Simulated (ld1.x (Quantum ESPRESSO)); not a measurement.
# Er: generating and testing an ultrasoft potential

Task: generate the file, and judge it by its errors in other configurations, its logarithmic derivatives, its ghosts and its cutoff.

Program: ld1.x (Quantum ESPRESSO) 7.5. Reference atom: PBE, scalar-relativistic, spherical and spin-unpolarised. All values are calculated.

### 1 The design

Typed settings, in words:

| Quantity | Value |
| --- | --- |
| element | erbium (Er, Z = 68) |
| type | ultrasoft |
| frozen core | [Kr] 4d10 |
| valence charge | 22 |
| reference configuration | 4f12 5s2 5p6 5d0 6s2 6p0 |
| partial waves | 5s (bound): rcut 2.15, rcutus 2.60 bohr; 6s (bound): rcut 2.15, rcutus 2.60 bohr; 5p (bound): rcut 2.00, rcutus 2.20 bohr; 6p (bound, empty): rcut 2.00, rcutus 2.20 bohr; 5d (bound, empty): rcut 2.30, rcutus 2.70 bohr; 5d channel at 1.9 Ry: rcut 2.30, rcutus 2.70 bohr; 4f (bound): rcut 1.00, rcutus 1.30 bohr; 4f channel at 0.45 Ry: rcut 1.00, rcutus 1.30 bohr |
| local potential | all-electron potential smoothed inside 1.00 bohr (lloc = -1) |
| core correction | a·sin(br)/r model core inside 0.80 bohr |
| augmentation charge | PSQ, inside the norm-conserving radii |

### 2 Generation

Contents of Er.in:

```
 &input
   title='Er', zed=68., rel=1, dft='PBE', iswitch=3,
   config='[Xe] 4f12 5d0 6s2 6p0',
   nld=4, rlderiv=2.95, eminld=-6.0, emaxld=5.0, deld=0.02
 /
 &inputp
   pseudotype=3, tm=.true., lloc=-1, rcloc=1.00,
   nlcc=.true., rcore=0.80,
   which_augfun='PSQ', rmatch_augfun_nc=.true.,
   file_pseudopw='Er.UPF', file_wfcaegen='ae.wfc', file_wfcncgen='nc.wfc', file_beta='beta', file_chi='chi', file_wfcusgen='us.wfc'
 /
8
5S  1  0   2.00   0.00  2.15  2.60  0.0
6S  2  0   2.00   0.00  2.15  2.60  0.0
5P  2  1   6.00   0.00  2.00  2.20  0.0
6P  3  1   0.00   0.00  2.00  2.20  0.0
5D  3  2   0.00   0.00  2.30  2.70  0.0
5D  3  2   0.00   1.90  2.30  2.70  0.0
4F  4  3  12.00   0.00  1.00  1.30  0.0
4F  4  3   0.00   0.45  1.00  1.30  0.0
 &test
   configts(1)='4f12 5s2 5p6 5d0 6s2 6p0'
 /
```

On the command line:

```console
$ ld1.x < Er.in > Er.out
```

The output, Er.out (without the banner and most projector matrices):

```text
     Program LD1 v.7.5
     --------------------------- All-electron run ----------------------------

     Er
     scalar relativistic calculation

     atomic number is 68.00
     dft =PBE   lsd =0 sic =0 latt =0  beta=0.20 tr2=1.0E-14
     Exchange-correlation= PBE
                           (   1   4   3   4   0   0   0)
     mesh =1267 r(mesh) = 100.03222 a.u. xmin = -7.00 dx = 0.01250
     1 Ry =  13.60569312 eV, c = 137.03599908

     n l     nl                  e(Ry)          e(Ha)          e(eV)
     1 0     1S 1( 2.00)     -4217.1390     -2108.5695    -57377.0984
     2 0     2S 1( 2.00)      -708.4555      -354.2277     -9639.0275
     2 1     2P 1( 6.00)      -626.5417      -313.2708     -8524.5339
     3 0     3S 1( 2.00)      -158.7371       -79.3686     -2159.7284
     3 1     3P 1( 6.00)      -133.8243       -66.9122     -1820.7729
     4 0     4S 1( 2.00)       -31.3107       -15.6554      -426.0042
     4 1     4P 1( 6.00)       -23.1195       -11.5597      -314.5563
     3 2     3D 1(10.00)      -102.6649       -51.3324     -1396.8267
     5 0     5S 1( 2.00)        -3.8116        -1.9058       -51.8596
     5 1     5P 1( 6.00)        -1.9391        -0.9695       -26.3823
     4 2     4D 1(10.00)       -12.1529        -6.0764      -165.3484
     4 3     4F 1(12.00)        -0.2304        -0.1152        -3.1351
     5 2     5D 1( 0.00)        -0.0672        -0.0336        -0.9139
     6 0     6S 1( 2.00)        -0.2816        -0.1408        -3.8307
     6 1     6P 1( 0.00)        -0.0833        -0.0416        -1.1331

     final scf error:  7.5E-15 reached in  36 iterations

     Etot =  -26172.745710 Ry,  -13086.372855 Ha, -356098.346315 eV

     Ekin =   28379.594836 Ry,   14189.797418 Ha,  386124.058287 eV
     Encl =  -64237.700355 Ry,  -32118.850178 Ha, -873998.437961 eV
     Eh   =   10240.621545 Ry,    5120.310772 Ha,  139330.754124 eV
     Exc  =    -555.261735 Ry,    -277.630867 Ha,   -7554.720765 eV

     normalization and overlap integrals

     s(1S/1S) =  1.000000  <r> =   0.0204  <r2> =    0.0006  r(max) =   0.0128
     s(2S/2S) =  1.000000  <r> =   0.0865  <r2> =    0.0088  r(max) =   0.0728
     s(2P/2P) =  1.000000  <r> =   0.0767  <r2> =    0.0072  r(max) =   0.0596
     s(3S/3S) =  1.000000  <r> =   0.2253  <r2> =    0.0580  r(max) =   0.2081
     s(3P/3P) =  1.000000  <r> =   0.2245  <r2> =    0.0584  r(max) =   0.2030
     s(4S/4S) =  1.000000  <r> =   0.5081  <r2> =    0.2915  r(max) =   0.4750
     s(4P/4P) =  1.000000  <r> =   0.5390  <r2> =    0.3307  r(max) =   0.4931
     s(3D/3D) =  1.000000  <r> =   0.2038  <r2> =    0.0487  r(max) =   0.1662
     s(5S/5S) =  1.000000  <r> =   1.2532  <r2> =    1.7706  r(max) =   1.1113
     s(5P/5P) =  1.000000  <r> =   1.4970  <r2> =    2.5602  r(max) =   1.2751
     s(4D/4D) =  1.000000  <r> =   0.5837  <r2> =    0.3958  r(max) =   0.5120
     s(4F/4F) =  1.000000  <r> =   0.8327  <r2> =    0.9773  r(max) =   0.5120
     s(5D/5D) =  1.000000  <r> =   3.6848  <r2> =   17.9426  r(max) =   2.1022
     s(6S/6S) =  1.000000  <r> =   4.0183  <r2> =   18.4506  r(max) =   3.3804
     s(6P/6P) =  1.000000  <r> =   5.8984  <r2> =   40.3831  r(max) =   4.7374

     ------------------------ End of All-electron run ------------------------

     --------------------- Generating US pseudopotential ---------------------

      Generating local potential from pseudized AE potential:
      Matching radius rcloc =   1.0000

      Local pseudo, rcloc= 1.006 Estimated cut-off energy=    24.58 Ry

      Computing core charge for nlcc:

       r > 0.80 : true rho core
       r < 0.80 : rho core = a sin(br)/r    a=  37.56  b=   3.34

      Integrated core pseudo-charge :  11.76
      Wfc-us  5S rcutus= 2.600  Estimated cut-off energy=     8.64 Ry
      Wfc-us  6S rcutus= 2.600  Estimated cut-off energy=    17.58 Ry
      Wfc-us  5P rcutus= 2.183  Estimated cut-off energy=    17.61 Ry
      Wfc-us  6P rcutus= 2.183  Estimated cut-off energy=    31.39 Ry
      Wfc-us  5D rcutus= 2.733  Estimated cut-off energy=    15.02 Ry
      Wfc-us  5D rcutus= 2.733  Estimated cut-off energy=    28.01 Ry
      Wfc-us  4F rcutus= 1.291  Estimated cut-off energy=    95.31 Ry
      Wfc-us  4F rcutus= 1.291  Estimated cut-off energy=   107.81 Ry

     Q pseudized with Bessel functions
     Expected ecutrho=     562.2843 due to l1=  3   l2=  3

     ------------------- End of pseudopotential generation -------------------

     [... the all-electron block is printed once more ...]


     Computing logarithmic derivative in   2.96466
     Computing logarithmic derivative in   2.96466
     Computing the partial wave expansion
     R is outside the sphere for l=    0 j= 0.00
     R is outside the sphere for l=    0 j= 0.00
     R is outside the sphere for l=    1 j= 0.00
     R is outside the sphere for l=    1 j= 0.00
     R is outside the sphere for l=    2 j= 0.00
     R is outside the sphere for l=    2 j= 0.00
     R is outside the sphere for l=    3 j= 0.00
     R is outside the sphere for l=    3 j= 0.00

     ---------------------- Testing the pseudopotential ----------------------

     Er
     scalar relativistic calculation

     atomic number is 68.00   valence charge is 22.00
     dft =PBE   lsd =0 sic =0 latt =0  beta=0.20 tr2=1.0E-14
     mesh =1267 r(mesh) = 100.03222 xmin = -7.00 dx = 0.01250

     n l     nl             e AE (Ry)        e PS (Ry)    De AE-PS (Ry)
     4 3     4F   1(12.00)       -0.23043       -0.23042       -0.00001
     1 0     5S   1( 2.00)       -3.81161       -3.81160       -0.00001
     2 1     5P   1( 6.00)       -1.93906       -1.93906       -0.00001
     3 2     5D   1( 0.00)       -0.06717       -0.06717       -0.00000
     2 0     6S   1( 2.00)       -0.28155       -0.28155       -0.00000
     3 1     6P   1( 0.00)       -0.08328       -0.08328       -0.00000

     eps = 5.5E-16  iter = 21

     Etot =  -26172.745710 Ry,  -13086.372855 Ha, -356098.346315 eV
     Etotps =  -422.957488 Ry,    -211.478744 Ha,   -5754.629780 eV

     Ekin =      97.939155 Ry,      48.969577 Ha,    1332.530082 eV
     Encl =   -1077.161664 Ry,    -538.580832 Ha,  -14655.531050 eV
     Ehrt =     377.344136 Ry,     188.672068 Ha,    5134.028512 eV
     Ecxc =     -80.006995 Ry,     -40.003497 Ha,   -1088.550617 eV
     (Ecc =     -29.792956 Ry,     -14.896478 Ha,    -405.353813 eV)
     Epseu=     258.927881 Ry,     129.463941 Ha,    3522.893294 eV

     ---------------------- End of pseudopotential test ----------------------
```

Wall time 1.8 s (1 thread of Neoverse-V1, shared host). (Generation and the later configuration tests together.)

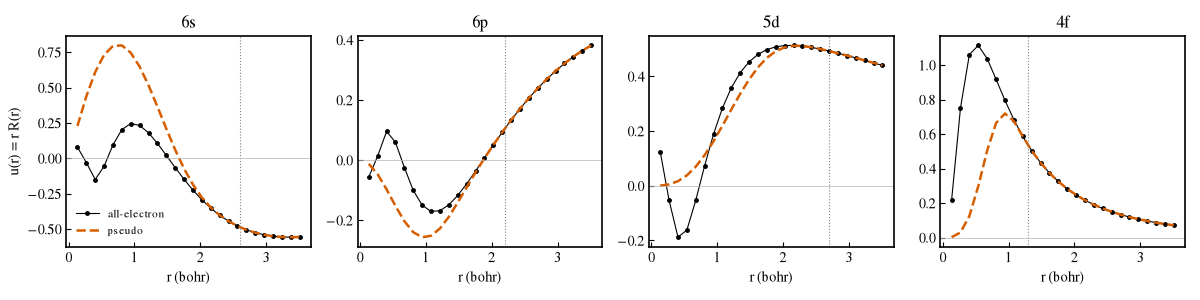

All-electron and pseudo partial waves (6s, 6p, 5d, 4f), with the matching radii dotted. The curves join 26 sampled radii, too few to resolve the innermost nodes.

### 3 Configuration tests

Contents of Er.test.in:

```
 &input
   title='Er', zed=68., rel=1, dft='PBE', iswitch=2,
   config='[Xe] 4f12 5d0 6s2 6p0'
 /
 &test
   file_pseudo='Er.UPF', nconf=8,
   configts(1)='4f12 5s2 5p6 5d0 6s2 6p0',
   configts(2)='4f12 5s2 5p6 5d0 6s1 6p0',
   configts(3)='4f12 5s2 5p6 5d0 6s0 6p0',
   configts(4)='4f11 5s2 5p6 5d0 6s0 6p0',
   configts(5)='4f12 5s2 5p6 5d0 6s1 6p1',
   configts(6)='4f12 5s1 5p6 5d0 6s2 6p0',
   configts(7)='4f11 5s2 5p6 5d1 6s2 6p0',
   configts(8)='4f12 5s2 5p6 5d1 6s1 6p0'
 /
```

On the command line:

```console
$ ld1.x < Er.test.in > Er.test.out
```

Er.test.out, the pseudopotential blocks:

```text
     ---------------------- Testing the pseudopotential ----------------------

     Er
     scalar relativistic calculation

     atomic number is 68.00   valence charge is 22.00
     dft =PBE   lsd =0 sic =0 latt =0  beta=0.20 tr2=1.0E-14
     mesh =1267 r(mesh) = 100.03222 xmin = -7.00 dx = 0.01250

     n l     nl             e AE (Ry)        e PS (Ry)    De AE-PS (Ry)
     4 3     4F   1(12.00)       -0.23043       -0.23042       -0.00001
     1 0     5S   1( 2.00)       -3.81161       -3.81160       -0.00001
     2 1     5P   1( 6.00)       -1.93906       -1.93906       -0.00001
     3 2     5D   1( 0.00)       -0.06717       -0.06717       -0.00000
     2 0     6S   1( 2.00)       -0.28155       -0.28155       -0.00000
     3 1     6P   1( 0.00)       -0.08328       -0.08328       -0.00000

     eps = 5.4E-16  iter = 21

     Etot =  -26172.745710 Ry,  -13086.372855 Ha, -356098.346315 eV
     Etotps =  -422.957488 Ry,    -211.478744 Ha,   -5754.629780 eV

     Ekin =      97.939155 Ry,      48.969577 Ha,    1332.530082 eV
     Encl =   -1077.161664 Ry,    -538.580832 Ha,  -14655.531050 eV
     Ehrt =     377.344136 Ry,     188.672068 Ha,    5134.028512 eV
     Ecxc =     -80.006995 Ry,     -40.003497 Ha,   -1088.550617 eV
     (Ecc =     -29.792956 Ry,     -14.896478 Ha,    -405.353813 eV)
     Epseu=     258.927881 Ry,     129.463941 Ha,    3522.893294 eV

     ---------------------- End of pseudopotential test ----------------------
```

7 tests gave no usable energy difference (4f12 5s2 5p6 5d0 6s1 6p0; 4f12 5s2 5p6 5d0 6s0 6p0; 4f11 5s2 5p6 5d0 6s0 6p0; 4f12 5s2 5p6 5d0 6s1 6p1; others); the test run stopped with "negative rho".

### 4 Scattering by logarithmic derivatives

Taken from the files of the generation run. The phase is arctan(r·u′/u) with u = r·R, unwrapped, with energies in Ry. A pole is an energy at which the radial function vanishes at the test radius. The pseudo phase is shifted by a multiple of π to meet the all-electron one at the reference energy. Levels narrower than the energy grid can be missing from the poles. Left out: s, p, d, where the overlap operator is not positive , so their phases aren't trusted. The last column is the largest difference on the grid between −1 and +1 Ry.

| channel | radius (bohr) | reference (Ry) | poles AE | poles PS | window around the reference with phases within 0.05 rad (Ry) | largest difference near zero (rad) |
| --- | --- | --- | --- | --- | --- | --- |
| f | 2.96 | -0.23 | -0.21, 3.50 | -0.21, 3.50 | the whole range | 0.000 |

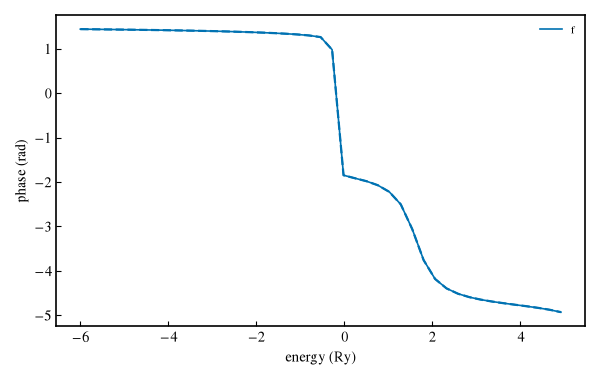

Phases by channel: all-electron solid, pseudo dashed.

### 5 Cutoff and ghost test in a Bessel basis

A separate test, outside the generator: the pseudo-atom's Hamiltonian at the reference potential is diagonalised in spherical Bessel functions j_l(qr) that vanish at 20 bohr, with q² up to the cutoff.

No cutoffs are read. The overlap operator is not positive in s, p, d (lowest eigenvalue -0.831), so the test is not defined there. The ghost test is not conclusive.

### 6 Outcome

| quantity | value |
| --- | --- |
| cutoffs | not determined |
| bound ghosts | not determined |
| configuration tests | no usable energy difference |
| largest phase difference near zero energy, channels read | 0.000 rad |
| lowest eigenvalue of the overlap (Bessel basis) | -0.831 (d) |
| density cutoff estimated by the generator | 562 Ry |

The overlap operator is not positive definite in s, p, d, so a plane-wave run would break down once the basis is large enough. The test run broke off, so later configurations gave nothing; no test gave an energy difference. No cutoffs are read. Ghosts could not be judged. Near zero energy the phases of the channels with partial waves that could be evaluated agree within 0.001 rad.
